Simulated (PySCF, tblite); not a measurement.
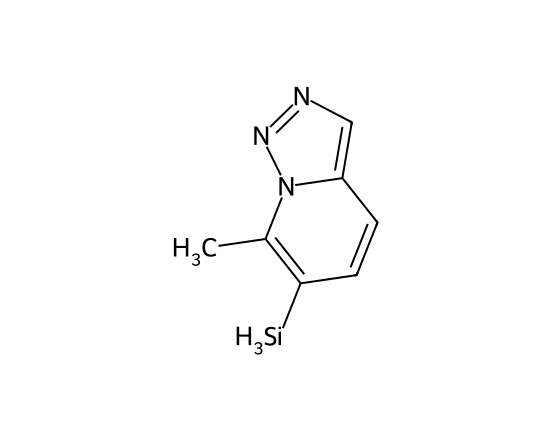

A structural formula.

Question: Transcribe the drawing into SMILES.

Answer: Cc1c([SiH3])ccc2cnnn12

Question: What is the molecular formula?

Answer: C7H9N3Si.

The parts below concern this one geometry. Atoms keep their numbers from picture to picture. Computed geometry: GFN2-xTB optimisation. A GFN2-xTB frequency run at this geometry shows a minimum.

Shape

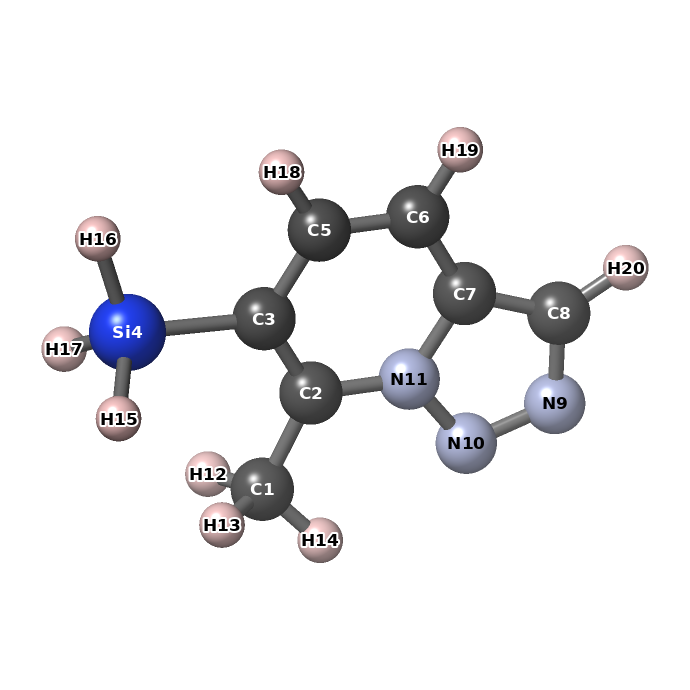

Atoms carry their numbers in the input. A GFN2-xTB frequency run at this geometry shows a minimum.

Question: How are the neighbours of atom 5 arranged?

Answer: C5 has 3 neighbours (C3 at 1.42, C6 at 1.36, H18 at 1.08 Å); the arrangement is trigonal planar.

Question: Describe the coordination of atom 2.

Answer: C2 has 3 neighbours (C1 at 1.49, C3 at 1.37, N11 at 1.36 Å); the arrangement is trigonal planar.

Question: How are the neighbours of atom 11 arranged?

Answer: N11 has 3 neighbours (C2 at 1.36, C7 at 1.38, N10 at 1.33 Å); the arrangement is trigonal planar.

Question: Describe the coordination of atom 1.

Answer: C1 has 4 neighbours (C2 at 1.49, H12 at 1.09, H13 at 1.09, H14 at 1.09 Å); the arrangement is tetrahedral.

Question: Which bond is the longest?

Answer: C3–Si4, 1.889 Å.

Question: What is the dihedral angle C3–C2–N11–N10?

Answer: 180° in size, that is anti.

Electronic properties

A GFN2-xTB frequency run at this geometry shows a minimum. Method: PBE0/pcSseg-1, gas phase (PySCF 2.14.0).

Question: Give the dipole moment at this level.

Answer: 4.14 D.

Question: Estimate the HOMO energy (Kohn–Sham orbital).

Answer: −6.46 eV.

Question: Estimate the HOMO–LUMO gap.

Answer: 5.03 eV.

NMR shielding

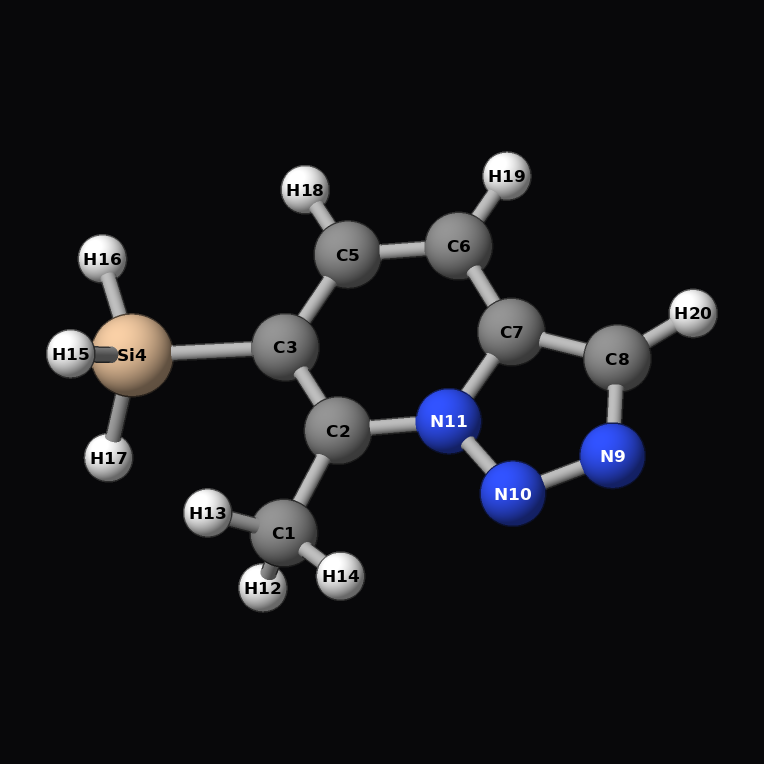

A GFN2-xTB frequency run at this geometry shows a minimum. Level of theory: GIAO PBE0/pcSseg-1 NMR shielding, non-relativistic, gas phase (PySCF 2.14.0). Principal shieldings σ11 ≤ σ22 ≤ σ33, span Ω = σ33 − σ11, skew κ = 3(σiso − σ22)/Ω.

Give the shielding tensors of the Si atoms.

```json
{"atom": "Si4", "σ11": "378.8", "σ22": "421.5", "σ33": "461.3", "σiso": "420.5", "Ω": "82.5", "κ": "−0.03"}
```

Shieldings and span in ppm.

Ring current

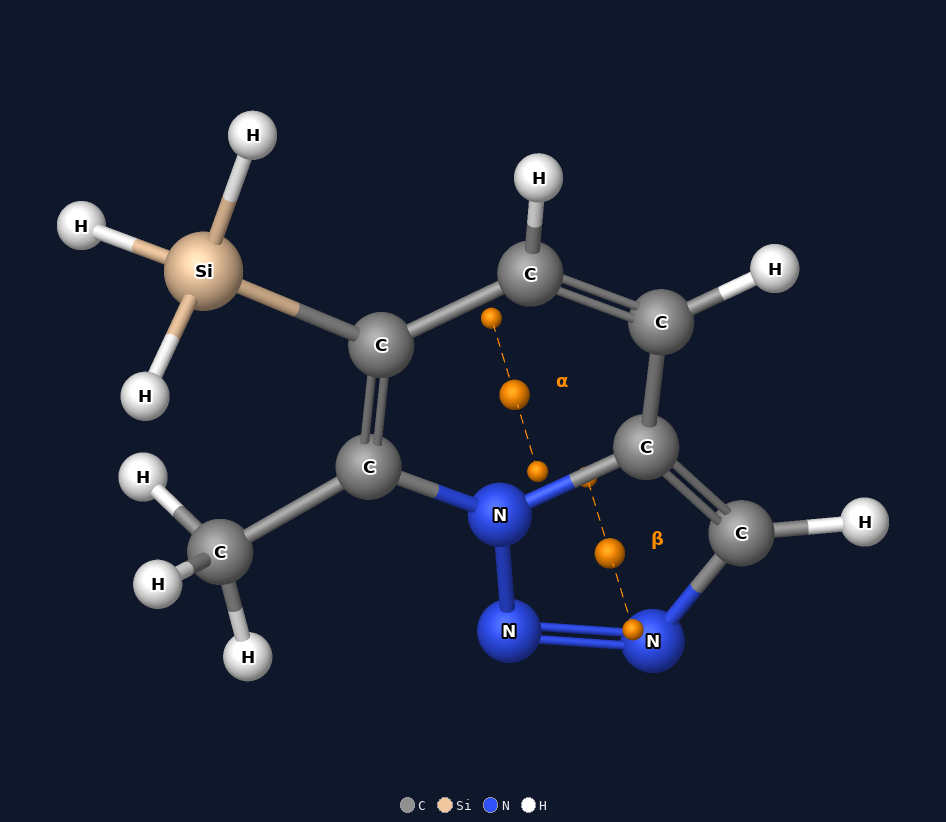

The small points mark where nucleus-independent chemical shifts (NICS) were computed: at the centre of each lettered ring and 1 Å above and below it. A GFN2-xTB frequency run at this geometry shows a minimum. Method: GIAO PBE0/pcSseg-1 NMR shielding, non-relativistic, gas phase (PySCF 2.14.0).

Give NICS(0), NICS(1) and the out-of-plane component NICS(1)zz for each ring (means of the two sides).

```json
{"ring": "α", "members": "C5N", "NICS(0)": "−7.0", "NICS(1)": "−9.3", "NICS(1)zz": "−21.6"}
{"ring": "β", "members": "C2N3", "NICS(0)": "−15.2", "NICS(1)": "−15.5", "NICS(1)zz": "−40.0"}
```

Values in ppm.

Question: What do the values say about the ring currents?

Answer: Ring α: diatropic, as in an aromatic ring. Ring β: diatropic, as in an aromatic ring. NICS is one index among several.

The geometry is semi-empirical. Around Si such bond lengths and angles can be off by a tenth of an ångström or more and by several degrees, and values that hang on the shape move with them.

Timing: one of the runs behind this, the PBE0/pcSseg-1 NMR shielding run (20 atoms in its input), took 3.1 min on one thread (processor not recorded).
